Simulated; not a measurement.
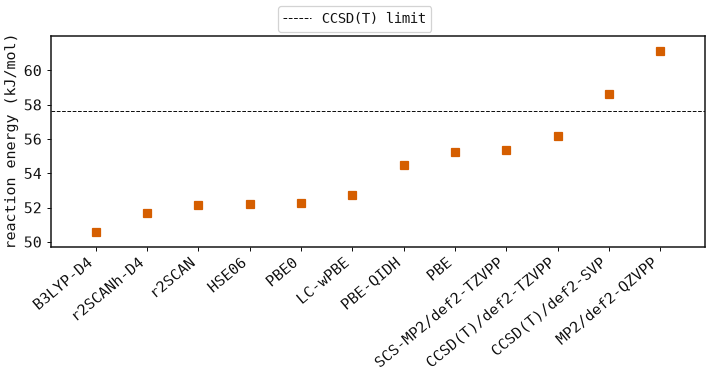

Electronic reaction energy of AlCl₂F ([F][Al]([Cl])[Cl]) + CH₇BOSi (BOC[SiH3]) → AlBH₂OCl₂ (B[O][Al]([Cl])[Cl]) + CH₅FSi (FC[SiH3]) (SMILES in brackets) at several levels (functionals in def2-TZVPP unless a basis is named), isolated molecules at PBE0-D4 triple-zeta geometries, minima by their frequencies, no zero-point or thermal terms. The line is frozen-core CCSD(T) at the basis limit (MP2 extrapolated from triple and quadruple zeta, plus CCSD(T) less MP2 in a smaller set). PBE-QIDH holds a correlation term that converges slowly with the basis, so part of the distance to the limit is basis error. No dispersion term is added to r2SCAN, HSE06, PBE0, LC-wPBE, PBE-QIDH and PBE. The distance of SCS-MP2/def2-TZVPP, CCSD(T)/def2-TZVPP, CCSD(T)/def2-SVP and MP2/def2-QZVPP to the limit includes basis error.

What range do the values span, the line included?

From 50.6 kJ/mol (B3LYP-D4) to 61.1 kJ/mol (MP2/def2-QZVPP).

Give the values.

| level | kJ/mol | less CCSD(T) limit |
| --- | --- | --- |
| B3LYP-D4 | 50.6 | −7.1 |
| r2SCANh-D4 | 51.7 | −5.9 |
| r2SCAN | 52.1 | −5.5 |
| HSE06 | 52.2 | −5.4 |
| PBE0 | 52.3 | −5.4 |
| LC-wPBE | 52.7 | −4.9 |
| PBE-QIDH | 54.5 | −3.2 |
| PBE | 55.2 | −2.4 |
| SCS-MP2/def2-TZVPP | 55.3 | −2.3 |
| CCSD(T)/def2-TZVPP | 56.2 | −1.5 |
| CCSD(T)/def2-SVP | 58.6 | 1.0 |
| MP2/def2-QZVPP | 61.1 | 3.5 |
| CCSD(T) limit | 57.7 | 0.0 |

Caveats: one conformer of each flexible molecule.
